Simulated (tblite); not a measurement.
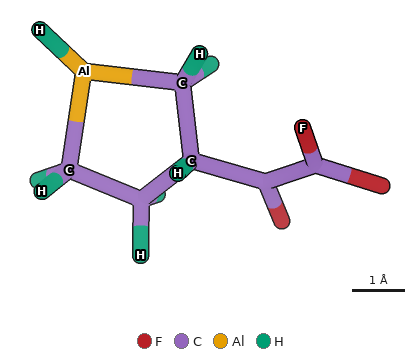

*The input geometry (stick view, seen at a tilt). Sticks mark near contacts.*

Bond lengths as drawn: Al–C 1.96 Å, Al–H 1.61 Å, C–C 1.34 to 1.54 Å, C–F 1.35 to 1.37 Å and C–H 1.10 to 1.12 Å.

## Geometry relaxation, with input and output: C6H8AlF3 (part 1 of 3)

The run: geometry relaxation of C6H8AlF3. Method and program: GFN2-xTB geometry optimisation, gas phase (tblite 0.8.0).

It belongs to a series of runs on one base structure; here: H on C replaced by CF=CF2.

Input:
```
{"job": {"kind": "relax", "xc": "GFN2-xTB", "basis": "xTB"}, "charge": 0, "multiplicity": 1}
F      2.672700    -0.309100     1.618300
C      2.643500    -0.847500     0.364000
F      3.798600    -1.404600    -0.115900
C      1.527700    -0.856100    -0.370900
F      1.562000    -1.447900    -1.585000
C      0.229800    -0.270500     0.154900
C     -0.976000    -0.685100    -0.705800
C     -2.223200     0.069900    -0.247700
Al    -1.559400     1.838000     0.263600
C      0.309700     1.262400     0.220300
H      0.056900    -0.661000     1.185500
H     -1.152100    -1.786800    -0.618600
H     -0.786400    -0.444700    -1.761200
H     -2.959000     0.132100    -1.085300
H     -2.696400    -0.417100     0.631700
H     -2.102900     2.551800     1.600400
H      0.797500     1.688900    -0.688700
H      0.848200     1.593600     1.128700
```

The first line tells a small driver script what to run in tblite; the rest is the geometry in Å.

Machine: 1 CPU thread, shared host.

Launched with:
```bash
OMP_NUM_THREADS=1 python <driver script> task.json out
```

Output:
```
step      E/eV     max force
  0    -873.43488    2.005
  1    -873.63423    1.665
  2    -873.82913    1.112
  3    -873.91842    0.901
  4    -874.02162    1.207
  5    -874.05744    0.876
  6    -874.08958    0.643
  7    -874.11767    0.277
  8    -874.12620    0.270
  9    -874.13827    0.292
 10    -874.14682    0.286
 11    -874.15692    0.271
 12    -874.16606    0.251
 13    -874.17423    0.187
 14    -874.18057    0.197
 15    -874.18671    0.222
 16    -874.19325    0.230
 17    -874.19923    0.197
 18    -874.20399    0.163
 19    -874.20815    0.161
 20    -874.21233    0.195
 21    -874.21649    0.202
 22    -874.22003    0.145
 23    -874.22289    0.158
 24    -874.22549    0.124
 25    -874.22784    0.160
 26    -874.22953    0.114
 27    -874.23055    0.072
 28    -874.23123    0.060
 29    -874.23185    0.080
 30    -874.23254    0.085
 31    -874.23332    0.087
 32    -874.23413    0.086
 33    -874.23490    0.071
 34    -874.23563    0.069
 35    -874.23645    0.102
 36    -874.23758    0.147
 37    -874.23917    0.156
 38    -874.24115    0.115
 39    -874.24334    0.103
 40    -874.24546    0.094
 41    -874.24727    0.122
 42    -874.24876    0.115
 43    -874.24993    0.071
 44    -874.25085    0.077
 45    -874.25195    0.098
 46    -874.25363    0.128
 47    -874.25605    0.151
 48    -874.25822    0.116
 49    -874.25970    0.082
 50    -874.26049    0.062
 51    -874.26101    0.094
 52    -874.26150    0.062
 53    -874.26203    0.057
 54    -874.26286    0.077
 55    -874.26351    0.077
 56    -874.26445    0.070
 57    -874.26509    0.057
 58    -874.26568    0.066
 59    -874.26626    0.066
 60    -874.26690    0.059
 61    -874.26743    0.057
 62    -874.26787    0.066
 63    -874.26827    0.068
 64    -874.26874    0.057
 65    -874.26926    0.054
 66    -874.26988    0.062
 67    -874.27067    0.111
 68    -874.27184    0.149
 69    -874.27349    0.154
 70    -874.27557    0.115
 71    -874.27751    0.153
 72    -874.27892    0.149
 73    -874.28093    0.108
 74    -874.28261    0.109
 75    -874.28396    0.108
 76    -874.28529    0.091
 77    -874.28627    0.102
 78    -874.28692    0.113
 79    -874.28779    0.074
 80    -874.28886    0.083
 81    -874.29025    0.088
 82    -874.29139    0.071
 83    -874.29241    0.056
 84    -874.29294    0.055
 85    -874.29321    0.079
 86    -874.29356    0.043
 87    -874.29404    0.042
 88    -874.29452    0.042
 89    -874.29491    0.038
 90    -874.29530    0.042
 91    -874.29586    0.046
 92    -874.29653    0.048
 93    -874.29711    0.048
 94    -874.29750    0.049
 95    -874.29782    0.048
 96    -874.29816    0.039
 97    -874.29851    0.038
 98    -874.29879    0.031
 99    -874.29896    0.026
100    -874.29910    0.035
101    -874.29927    0.029
102    -874.29955    0.043
103    -874.29994    0.050
104    -874.30031    0.040
105    -874.30058    0.040
106    -874.30079    0.041
107    -874.30099    0.034
108    -874.30123    0.030
109    -874.30144    0.025
110    -874.30156    0.017
111    -874.30162    0.018
112    -874.30167    0.015
113    -874.30173    0.018
114    -874.30179    0.021
115    -874.30183    0.013
116    -874.30186    0.012
117    -874.30189    0.013
118    -874.30193    0.014
119    -874.30199    0.021
120    -874.30205    0.016
121    -874.30212    0.016
122    -874.30218    0.016
123    -874.30224    0.015
124    -874.30228    0.015
125    -874.30231    0.016
126    -874.30234    0.014
127    -874.30238    0.017
128    -874.30241    0.018
129    -874.30244    0.019
130    -874.30248    0.017
131    -874.30253    0.018
132    -874.30260    0.019
133    -874.30267    0.017
134    -874.30274    0.016
135    -874.30279    0.017
136    -874.30285    0.019
137    -874.30291    0.019
138    -874.30297    0.019
139    -874.30303    0.017
140    -874.30307    0.013
141    -874.30310    0.008
```

Trajectory as extended XYZ (Å, eV, eV/Å), 27 of the 142 frames kept, from step=0 to step=141:
```
18
Properties=species:S:1:pos:R:3:forces:R:3 step=0 energy=-873.43488
F     2.6727   -0.3091    1.6183    0.4680  -0.7140  -1.3930
C     2.6435   -0.8475    0.3640    0.3270  -0.2840  -0.2540
F     3.7986   -1.4046   -0.1159   -0.8450   0.8030   1.1130
C     1.5277   -0.8561   -0.3709   -0.1340  -0.0140   0.6870
F     1.5620   -1.4479   -1.5850   -0.1240   0.3370   0.3510
C     0.2298   -0.2705    0.1549   -0.0520  -0.0990  -0.0050
C    -0.9760   -0.6851   -0.7058   -0.2850  -0.5850  -0.0410
C    -2.2232    0.0699   -0.2477   -1.1730  -0.0420  -0.7140
Al   -1.5594    1.8380    0.2636   -0.3140  -0.2260   1.9670
C     0.3097    1.2624    0.2203    0.8110   0.7600  -0.2260
H     0.0569   -0.6610    1.1855    0.1900   0.2830  -0.5790
H    -1.1521   -1.7868   -0.6186    0.2740   0.7010  -0.1670
H    -0.7864   -0.4447   -1.7612    0.1220  -0.1090   0.2550
H    -2.9590    0.1321   -1.0853    0.0930  -0.6430   0.5150
H    -2.6964   -0.4171    0.6317    0.0830   0.1880  -0.6120
H    -2.1029    2.5518    1.6004    0.0540   0.2110  -0.7970
H     0.7975    1.6889   -0.6887    0.3730  -0.4390   0.5000
H     0.8482    1.5936    1.1287    0.1310  -0.1280  -0.5990
18
Properties=species:S:1:pos:R:3:forces:R:3 step=5 energy=-874.05744
F     2.7423   -0.3534    1.5563   -0.1800   0.1570   0.3180
C     2.6237   -0.8651    0.3378   -0.2020   0.0200  -0.0400
F     3.8018   -1.3562   -0.0252   -0.0800  -0.1090  -0.2770
C     1.4761   -0.8677   -0.3443    0.8340   0.0560   0.2620
F     1.5283   -1.4119   -1.5688   -0.2560  -0.0840  -0.3540
C     0.2057   -0.2376    0.1411    0.0640  -0.1240   0.1250
C    -0.9985   -0.6689   -0.7083   -0.0020  -0.1520  -0.1450
C    -2.2736    0.0848   -0.2939   -0.3660  -0.2860  -0.1180
Al   -1.5580    1.7280    0.4825   -0.0160   0.0540   0.0080
C     0.3339    1.3021    0.2016    0.4360   0.1250   0.0070
H     0.0654   -0.6228    1.1539   -0.1840   0.1230   0.2200
H    -1.1273   -1.7560   -0.6322    0.0000   0.1080   0.0370
H    -0.7686   -0.4558   -1.7485    0.0030   0.1210  -0.1780
H    -3.0207    0.0325   -1.0911    0.0190  -0.0860   0.0460
H    -2.7190   -0.4226    0.5742   -0.1440  -0.2220  -0.0280
H    -2.1282    2.6338    1.5431   -0.1850   0.3630   0.1610
H     0.8905    1.6542   -0.6741   -0.0060   0.0060   0.0300
H     0.9175    1.5888    1.0843    0.2650  -0.0690  -0.0740
18
Properties=species:S:1:pos:R:3:forces:R:3 step=11 energy=-874.15692
F     2.7185   -0.3539    1.5702    0.1000  -0.0150   0.1130
C     2.6309   -0.8683    0.3456   -0.0110   0.0050   0.0350
F     3.7956   -1.3645   -0.0499    0.0240  -0.0010   0.0140
C     1.4925   -0.8600   -0.3332   -0.0980  -0.0580  -0.0230
F     1.4882   -1.3916   -1.5666    0.0110  -0.0750  -0.1920
C     0.2184   -0.2351    0.1517   -0.2210   0.1460   0.0560
C    -0.9904   -0.6612   -0.7186   -0.0650   0.0290   0.0450
C    -2.3004    0.0472   -0.2856    0.0090   0.0280   0.0710
Al   -1.5607    1.7187    0.5266    0.1210  -0.1560  -0.0800
C     0.3803    1.3067    0.2176   -0.0710   0.1560   0.0190
H     0.0296   -0.5820    1.1735    0.0030  -0.0580   0.0560
H    -1.1126   -1.7457   -0.6422    0.0910   0.0100  -0.0610
H    -0.7724   -0.4276   -1.7635   -0.0090   0.0670   0.0840
H    -3.0374   -0.0094   -1.0977    0.1740   0.0940   0.0880
H    -2.7646   -0.5121    0.5442    0.0630  -0.1120  -0.0440
H    -2.1649    2.7218    1.5333    0.0080   0.0210  -0.1360
H     0.9093    1.6557   -0.6799   -0.1500  -0.0100   0.0310
H     1.0316    1.5675    1.0629    0.0220  -0.0710  -0.0770
18
Properties=species:S:1:pos:R:3:forces:R:3 step=16 energy=-874.19325
F     2.7275   -0.3745    1.5835   -0.0380  -0.0430  -0.0480
C     2.6155   -0.8708    0.3504    0.0330  -0.0360   0.0150
F     3.7786   -1.3638   -0.0557    0.0030  -0.0230  -0.0170
C     1.4734   -0.8635   -0.3271   -0.0250   0.0540   0.0220
F     1.4727   -1.3841   -1.5747   -0.0180   0.0730   0.1690
C     0.2032   -0.2198    0.1689    0.1170  -0.1040  -0.0220
C    -0.9916   -0.6484   -0.7071    0.1210   0.0060  -0.0080
C    -2.3007    0.0232   -0.2444    0.0530  -0.0370  -0.0010
Al   -1.5487    1.7018    0.5370   -0.0790  -0.0160   0.1270
C     0.3846    1.3246    0.2367    0.0240  -0.2240  -0.0460
H     0.0096   -0.5735    1.1921    0.0570  -0.0040  -0.0550
H    -1.0739   -1.7376   -0.6701    0.0020  -0.0220  -0.0250
H    -0.7810   -0.3787   -1.7427    0.0190   0.0940  -0.0050
H    -2.9994    0.0144   -1.0826   -0.1140   0.1060  -0.0240
H    -2.7711   -0.6076    0.5209   -0.0250   0.0000   0.0780
H    -2.1727    2.7607    1.4597   -0.0210   0.0450  -0.0980
H     0.8609    1.6647   -0.6892   -0.0550   0.0310  -0.0800
H     1.1044    1.5393    1.0327   -0.0540   0.1000   0.0180
18
Properties=species:S:1:pos:R:3:forces:R:3 step=22 energy=-874.22003
F     2.7274   -0.4060    1.5966    0.0900  -0.0460   0.0270
C     2.6221   -0.8900    0.3592   -0.0180  -0.0020   0.0030
F     3.7796   -1.3792   -0.0687   -0.0040   0.0020   0.0670
C     1.4759   -0.8652   -0.3079    0.0910  -0.0350  -0.0720
F     1.4609   -1.3676   -1.5561    0.0510  -0.0590  -0.1220
C     0.2111   -0.2308    0.1813    0.0560  -0.0270   0.0300
C    -0.9766   -0.6440   -0.7069   -0.0290   0.0120   0.0050
C    -2.2916   -0.0068   -0.2097   -0.0430   0.0230   0.0420
Al   -1.5518    1.6682    0.5811   -0.0630   0.1260   0.0100
C     0.3790    1.3064    0.2391   -0.0460   0.0990   0.0310
H     0.0213   -0.5853    1.2007   -0.0260  -0.0370   0.0710
H    -1.0393   -1.7357   -0.7167   -0.0210   0.0310  -0.0870
H    -0.7733   -0.3035   -1.7235    0.0090  -0.0310  -0.0100
H    -2.9937    0.0758   -1.0469   -0.0090  -0.0490   0.0540
H    -2.7757   -0.6727    0.5172   -0.0010  -0.0190  -0.0210
H    -2.1938    2.8198    1.3617   -0.0310   0.0310  -0.0100
H     0.7868    1.6666   -0.7140    0.0000  -0.0480  -0.0030
H     1.1229    1.5563    1.0018   -0.0060   0.0300  -0.0150
18
Properties=species:S:1:pos:R:3:forces:R:3 step=27 energy=-874.23055
F     2.7434   -0.4342    1.6044   -0.0030  -0.0140   0.0070
C     2.6305   -0.9034    0.3622    0.0090  -0.0100   0.0010
F     3.7900   -1.3920   -0.0596    0.0080  -0.0270  -0.0020
C     1.4881   -0.8695   -0.3125   -0.0090   0.0200   0.0180
F     1.4760   -1.3698   -1.5648    0.0240   0.0260   0.0170
C     0.2199   -0.2382    0.1901   -0.0300   0.0110  -0.0260
C    -0.9726   -0.6360   -0.7047   -0.0200   0.0170  -0.0060
C    -2.2899   -0.0133   -0.1843   -0.0090  -0.0080  -0.0060
Al   -1.5677    1.6789    0.5959    0.0330  -0.0350  -0.0530
C     0.3654    1.3059    0.2454    0.0120  -0.0270  -0.0030
H     0.0289   -0.6007    1.2099    0.0250  -0.0080  -0.0460
H    -1.0344   -1.7263   -0.7606   -0.0270   0.0240   0.0310
H    -0.7678   -0.2750   -1.7147   -0.0200   0.0470   0.0110
H    -2.9979    0.0902   -1.0143    0.0130  -0.0410  -0.0150
H    -2.7781   -0.7042    0.5142    0.0450  -0.0050   0.0470
H    -2.2171    2.8619    1.3192   -0.0350   0.0390   0.0050
H     0.7501    1.6534   -0.7226   -0.0090   0.0030   0.0130
H     1.1243    1.5786    0.9849   -0.0070  -0.0110   0.0070
18
Properties=species:S:1:pos:R:3:forces:R:3 step=33 energy=-874.23490
F     2.7507   -0.4523    1.6123   -0.0210  -0.0140  -0.0010
C     2.6355   -0.9123    0.3668   -0.0130  -0.0050   0.0060
F     3.7924   -1.4094   -0.0544   -0.0190  -0.0090  -0.0040
C     1.4960   -0.8662   -0.3134   -0.0240   0.0240  -0.0200
F     1.4950   -1.3591   -1.5689   -0.0080   0.0280   0.0010
C     0.2214   -0.2388    0.1843    0.0180   0.0000   0.0160
C    -0.9765   -0.6265   -0.7074    0.0520   0.0090   0.0130
C    -2.2933   -0.0141   -0.1766    0.0430   0.0050   0.0000
Al   -1.5731    1.6882    0.5856   -0.0320   0.0080   0.0080
C     0.3607    1.3050    0.2468    0.0120  -0.0410  -0.0010
H     0.0395   -0.6144    1.1993   -0.0240   0.0190   0.0150
H    -1.0473   -1.7152   -0.7663    0.0300   0.0030  -0.0430
H    -0.7771   -0.2466   -1.7117   -0.0130  -0.0260  -0.0030
H    -3.0015    0.0658   -1.0082   -0.0490  -0.0350   0.0380
H    -2.7551   -0.7084    0.5371    0.0000   0.0350   0.0110
H    -2.2354    2.8804    1.3000    0.0190  -0.0330  -0.0470
H     0.7408    1.6509   -0.7230    0.0190   0.0350   0.0050
H     1.1186    1.5794    0.9859    0.0090  -0.0040   0.0050
18
Properties=species:S:1:pos:R:3:forces:R:3 step=38 energy=-874.24115
F     2.7464   -0.4966    1.6302   -0.0120  -0.0350  -0.0030
C     2.6316   -0.9330    0.3765   -0.0170  -0.0050  -0.0270
F     3.7797   -1.4442   -0.0524    0.0080   0.0160   0.0270
C     1.5007   -0.8530   -0.3149    0.0220  -0.0350   0.0120
F     1.5110   -1.3164   -1.5805   -0.0250   0.0130  -0.0410
C     0.2264   -0.2350    0.1853   -0.0430   0.0040  -0.0310
C    -0.9678   -0.6101   -0.7107   -0.0930  -0.0430  -0.0510
C    -2.2858   -0.0240   -0.1578   -0.0850  -0.0460   0.0070
Al   -1.5825    1.6906    0.5784    0.0930  -0.0020  -0.0680
C     0.3602    1.3052    0.2548    0.0010   0.0800   0.0280
H     0.0394   -0.6209    1.1963    0.0000   0.0380  -0.0090
H    -1.0339   -1.6958   -0.8075    0.0460  -0.0340  -0.0120
H    -0.7947   -0.1979   -1.7064    0.0830  -0.0110  -0.0230
H    -3.0258    0.0072   -0.9657    0.0140   0.0320   0.0170
H    -2.7137   -0.7137    0.5800    0.0320  -0.0240   0.0770
H    -2.2586    2.9068    1.2176   -0.0170   0.0320   0.0160
H     0.7267    1.6673   -0.7171    0.0030  -0.0270   0.0410
H     1.1318    1.5699    0.9823   -0.0110   0.0460   0.0370
18
Properties=species:S:1:pos:R:3:forces:R:3 step=43 energy=-874.24993
F     2.7295   -0.5598    1.6474   -0.0480  -0.0340   0.0070
C     2.6224   -0.9590    0.3808   -0.0070  -0.0130  -0.0020
F     3.7680   -1.4811   -0.0410    0.0080   0.0250  -0.0110
C     1.5025   -0.8428   -0.3230   -0.0320   0.0070  -0.0180
F     1.5265   -1.2580   -1.6060   -0.0230   0.0020  -0.0090
C     0.2242   -0.2271    0.1762    0.0180   0.0160   0.0120
C    -0.9711   -0.6013   -0.7260    0.0610   0.0230   0.0290
C    -2.2873   -0.0406   -0.1387    0.0700   0.0060   0.0030
Al   -1.5821    1.7026    0.5393   -0.0590  -0.0180  -0.0020
C     0.3609    1.3158    0.2680    0.0040  -0.0240  -0.0400
H     0.0383   -0.6164    1.1850   -0.0090  -0.0050  -0.0050
H    -1.0105   -1.6863   -0.8563   -0.0150   0.0130   0.0420
H    -0.7947   -0.1603   -1.7110   -0.0260  -0.0080   0.0130
H    -3.0651   -0.0667   -0.9082    0.0020   0.0090   0.0220
H    -2.6463   -0.7020    0.6622    0.0340  -0.0480  -0.0350
H    -2.2828    2.9282    1.1345    0.0020   0.0350  -0.0020
H     0.7306    1.6852   -0.6977    0.0620   0.0050  -0.0240
H     1.1282    1.5760    1.0028   -0.0420   0.0080   0.0200
18
Properties=species:S:1:pos:R:3:forces:R:3 step=49 energy=-874.25970
F     2.6740   -0.6612    1.6678   -0.0100  -0.0240   0.0060
C     2.6030   -0.9966    0.3797    0.0010   0.0070   0.0070
F     3.7583   -1.5013   -0.0357   -0.0040  -0.0030  -0.0090
C     1.4994   -0.8319   -0.3386    0.0200   0.0360  -0.0150
F     1.5264   -1.1893   -1.6386    0.0260   0.0180   0.0040
C     0.2297   -0.2115    0.1696   -0.0050  -0.0200  -0.0160
C    -0.9590   -0.5851   -0.7324   -0.0520  -0.0060  -0.0060
C    -2.2679   -0.0659   -0.1045   -0.0560   0.0300   0.0520
Al   -1.5993    1.7158    0.4988    0.0420   0.0330   0.0500
C     0.3578    1.3310    0.2614   -0.0030  -0.0150  -0.0030
H     0.0355   -0.6110    1.1723    0.0420   0.0330   0.0210
H    -0.9866   -1.6666   -0.8805    0.0040  -0.0410  -0.0020
H    -0.8048   -0.1194   -1.7081   -0.0110   0.0030  -0.0380
H    -3.0883   -0.1356   -0.8251    0.0240  -0.0240  -0.0220
H    -2.5447   -0.7323    0.7237   -0.0420  -0.0140  -0.0040
H    -2.3056    2.9746    1.0313    0.0280  -0.0320  -0.0380
H     0.7740    1.7016   -0.6853    0.0210  -0.0040   0.0060
H     1.0894    1.5908    1.0324   -0.0250   0.0230   0.0060
18
Properties=species:S:1:pos:R:3:forces:R:3 step=54 energy=-874.26286
F     2.6547   -0.7007    1.6765    0.0030  -0.0160  -0.0030
C     2.5961   -1.0069    0.3804    0.0030  -0.0020   0.0000
F     3.7527   -1.5078   -0.0363   -0.0030   0.0000   0.0040
C     1.5007   -0.8207   -0.3454    0.0280  -0.0250   0.0040
F     1.5351   -1.1601   -1.6494    0.0280   0.0350  -0.0200
C     0.2304   -0.2073    0.1651    0.0170   0.0130  -0.0030
C    -0.9618   -0.5816   -0.7332   -0.0110  -0.0140   0.0210
C    -2.2678   -0.0718   -0.0863   -0.0170  -0.0650  -0.0140
Al   -1.5975    1.7177    0.4978    0.0290  -0.0470  -0.0530
C     0.3590    1.3340    0.2573   -0.0200   0.0570   0.0090
H     0.0459   -0.6009    1.1720    0.0100  -0.0020  -0.0080
H    -0.9810   -1.6645   -0.8886   -0.0180   0.0290   0.0080
H    -0.8166   -0.1074   -1.7091   -0.0240  -0.0260   0.0410
H    -3.0904   -0.1603   -0.8027    0.0030   0.0310   0.0040
H    -2.5281   -0.7467    0.7414   -0.0290   0.0180  -0.0040
H    -2.3056    2.9857    0.9867   -0.0010   0.0240   0.0080
H     0.7919    1.7065   -0.6810   -0.0020   0.0000   0.0150
H     1.0736    1.5992    1.0431    0.0030  -0.0080  -0.0090
18
Properties=species:S:1:pos:R:3:forces:R:3 step=60 energy=-874.26690
F     2.6237   -0.7801    1.6899    0.0090  -0.0170   0.0140
C     2.5889   -1.0302    0.3816    0.0040  -0.0140  -0.0100
F     3.7471   -1.5272   -0.0336    0.0240  -0.0040   0.0060
C     1.5105   -0.8049   -0.3578   -0.0250   0.0330  -0.0090
F     1.5708   -1.0842   -1.6749   -0.0050   0.0340  -0.0180
C     0.2390   -0.1964    0.1568   -0.0290  -0.0140   0.0090
C    -0.9664   -0.5809   -0.7235    0.0170   0.0010  -0.0090
C    -2.2713   -0.0946   -0.0567    0.0330   0.0350  -0.0060
Al   -1.6026    1.7139    0.4649   -0.0230   0.0360   0.0220
C     0.3571    1.3479    0.2529    0.0140  -0.0460  -0.0170
H     0.0698   -0.5901    1.1652   -0.0080  -0.0160   0.0200
H    -0.9780   -1.6592   -0.8990    0.0210  -0.0280   0.0470
H    -0.8489   -0.0921   -1.6948    0.0170   0.0000  -0.0100
H    -3.1014   -0.1942   -0.7617   -0.0210   0.0020  -0.0110
H    -2.5110   -0.7613    0.7815   -0.0210  -0.0140   0.0030
H    -2.3032    3.0056    0.9068   -0.0020  -0.0040  -0.0080
H     0.8188    1.7234   -0.6690   -0.0110   0.0140  -0.0170
H     1.0483    1.6111    1.0599    0.0060   0.0010  -0.0070
```

Time and hardware: the GFN2-xTB geometry optimisation behind this (18 atoms in its input) needed 0.98 s on one thread of Arm Neoverse V2, with a peak memory of 0.18 GiB. The machine was shared with other jobs, which can slow a run.
